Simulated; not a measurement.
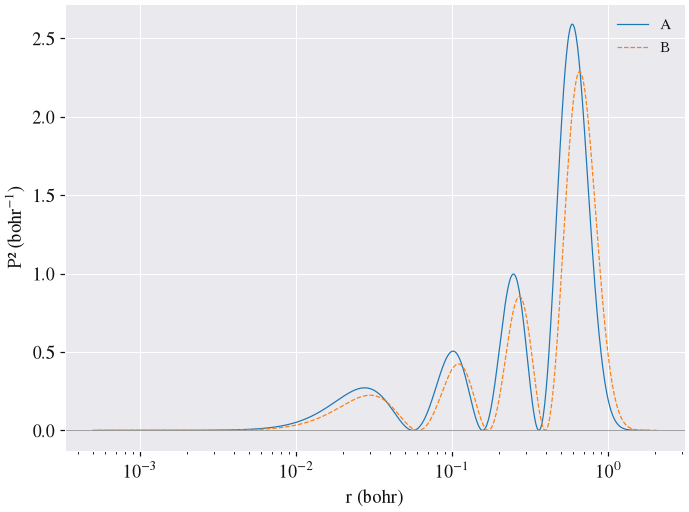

Two nuclei with the same 66 electrons, [Kr] 4d10 4f14 5s2 5p4 (5p1/2: 2, 5p3/2: 2), were computed: Fm³⁴⁺; Pu²⁸⁺. Theory: Dirac Kohn-Sham, PBE, spin-unpolarised, spherical densities, point nucleus (computed with the in-house radial solver).

The plot shows P² of the 5p3/2 orbital in both runs (large components where relativistic).

Question: Assign A and B.

Answer: A is Fm³⁴⁺ (⟨r⟩ = 0.594 bohr, eigenvalue −1168 eV); B is Pu²⁸⁺ (⟨r⟩ = 0.668 bohr, eigenvalue −860.5 eV). The larger nuclear charge pulls the orbital in.

Run times: two timed runs behind this took 0.15 s of wall time each, on one thread (processor not recorded).
